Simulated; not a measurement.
# Which axis? Three views of AlInAs₂

AlInAs₂ (space group P4̄m2, No. 115); a = 4.202 Å and c = 5.958 Å. Cell and atoms were relaxed with PBE.

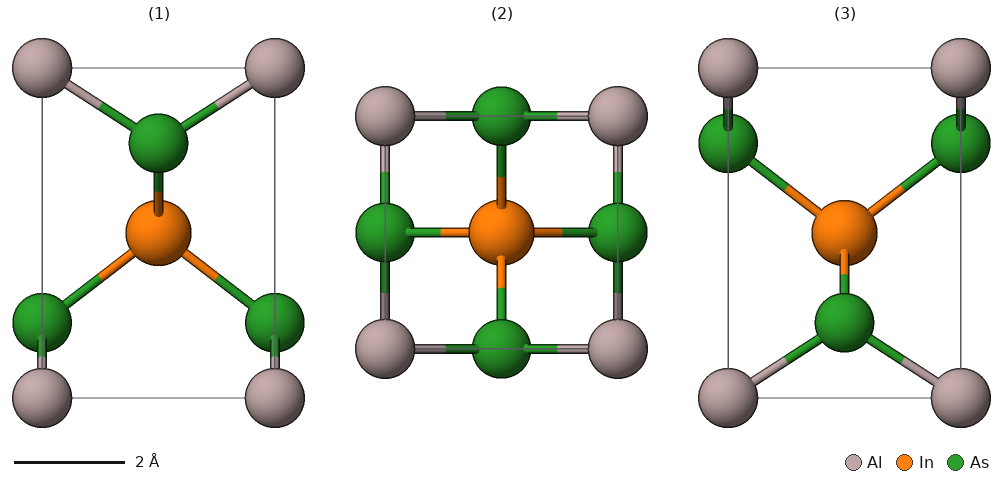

## Exercises

1. Which panel looks down c?

## Answers

1. Panel (2). Down c the outline of a tetragonal cell is a square, 4.20 Å on a side. The other two show rectangles of 4.20 by 5.96 Å.

Atoms that lie behind one another merge in such a view: the 13 balls drawn show at 8 places down a, 8 places down b and 9 places down c.

The structure was constructed for the calculation and doesn't come from an experiment.

Cost of the run (cell relaxation, PBE, AlInAs2, 4 atoms, k-mesh 8×8×6, cutoff 420 eV): 27 s of wall time on 2 threads of Intel Xeon Platinum 8259CL at 2.50GHz (Skylake/Cascade Lake), shared host.
